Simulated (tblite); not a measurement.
## Dissociation calculation of CH6OSSi

- system: CH6OSSi, SMILES [SiH3]OCS
- method: GFN2-xTB, U-SCC, GBe solvent (tblite 0.8.0)

The geometry comes from this level: GFN2-xTB.

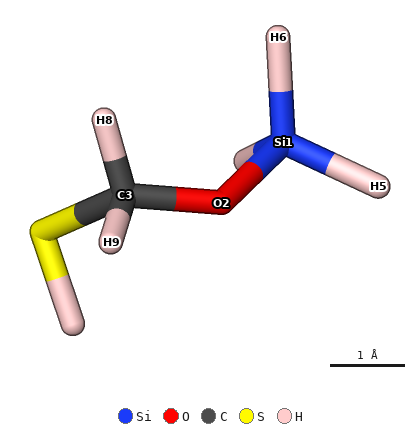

Figure 1. The structure (stick view, seen at a tilt; atoms are numbered from 1 in the order of the input). Bond lengths as drawn: C–H 1.09 Å, C–O 1.36 Å, C–S 1.83 Å, H–S 1.33 Å, H–Si 1.45 to 1.46 Å and O–Si 1.63 Å.

Input (run.py):
```python
"""GFN2-xTB bond snapping energies"""
import json
import numpy as np
from tblite.interface import Calculator
from tblite.interface import symbols_to_numbers

geometry = """
Si    -0.006140     1.545100    -0.273430
O      0.705060     0.073560    -0.274550
C      0.430610    -1.021340     0.492950
S     -1.228450    -1.732960     0.181300
H      0.839860     2.159330    -1.281090
H      0.091040     2.143020     1.059590
H     -1.415080     1.451560    -0.652780
H      0.428530    -0.788790     1.562920
H      1.169830    -1.798860     0.283170
H     -1.015250    -2.030630    -1.098080
"""
lines = [l.split() for l in geometry.strip().splitlines()]
symbols = [l[0] for l in lines]
numbers = np.array(symbols_to_numbers(symbols))
positions = np.array([l[1:4] for l in lines], float) / 0.529177210903

def run(atoms, charge, uhf):
    calculator = Calculator("GFN2-xTB", numbers[atoms], positions[atoms], charge=charge, uhf=uhf)
    calculator.set("verbosity", 0)
    calculator.add("spin-polarization", 1.0)
    calculator.add("gbe-solvation", 2.38, "still")
    return calculator.singlepoint()

sp = run(list(range(len(numbers))), 0, 0)
a, b = [0, 1, 2, 3, 4, 5, 6, 7, 9], [8]  # atoms on either side of the bond
channels = [[0, 1, 0, 1], [1, 0, -1, 0]]  # charge and unpaired electrons of a, then of b
print(f"whole molecule: E = {sp.get('energy'):.8f} Eh")
print("fragment a:", " ".join(symbols[i] for i in a), "  fragment b:", " ".join(symbols[i] for i in b))
de = []
for qa, na, qb, nb in channels:
    ea, eb = run(a, qa, na).get("energy"), run(b, qb, nb).get("energy")
    de.append(float(ea + eb - sp.get("energy")))
    print(f"a({qa:+d}, {na}) + b({qb:+d}, {nb}): E(a) = {ea:.6f}, E(b) = {eb:.6f} Eh, snapping energy {de[-1] * 27.211386:.3f} eV")
out = {k: np.asarray(sp.get(k)).tolist() for k in ("energy", "gradient", "charges", "dipole", "orbital-energies", "orbital-occupations")}
out.update(symbols=symbols, positions=(positions * 0.529177210903).tolist(), snap=de)
json.dump(out, open("results.json", "w"))
```

Machine: 1 thread of Intel Xeon @ 2.50GHz (Skylake/Cascade Lake), 189 GiB of memory available, shared host.

Launched with:
```bash
python run.py
```

Log:
```
whole molecule: E = -14.28913000 Eh
fragment a: Si O C S H H H H H   fragment b: H
a(+0, 1) + b(+0, 1): E(a) = -13.711777, E(b) = -0.429295 Eh, snapping energy 4.029 eV
a(+1, 0) + b(-1, 0): E(a) = -13.288062, E(b) = -0.728760 Eh, snapping energy 7.410 eV
```

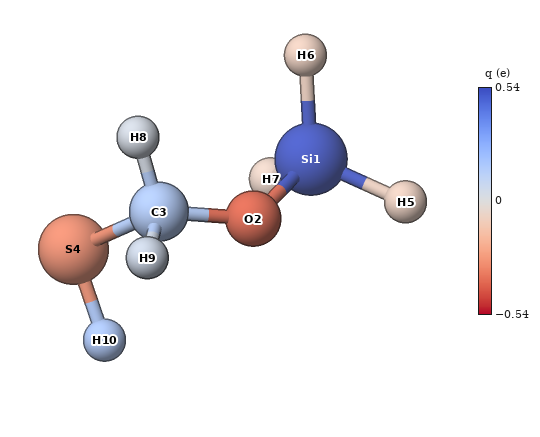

Figure 2. Mulliken charges, as the colour of each atom (ball-and-stick view, seen at a tilt; atoms are numbered from 1 in the order of the input). By element: Si +0.52, O −0.38, C +0.15, S −0.30 and H −0.09 to +0.18 e.

Results in brief:

| quantity | value |
| --- | --- |
| outcome | converged |
| total energy | −14.289130 hartree |
| basis functions | 32 |
| largest force | 0.083 eV/Å |
| HOMO | −10.50 eV |
| LUMO | −5.93 eV |
| dipole moment | 1.50 D |
| wall time | 0.95 s |
| peak memory | 0.068 GiB |
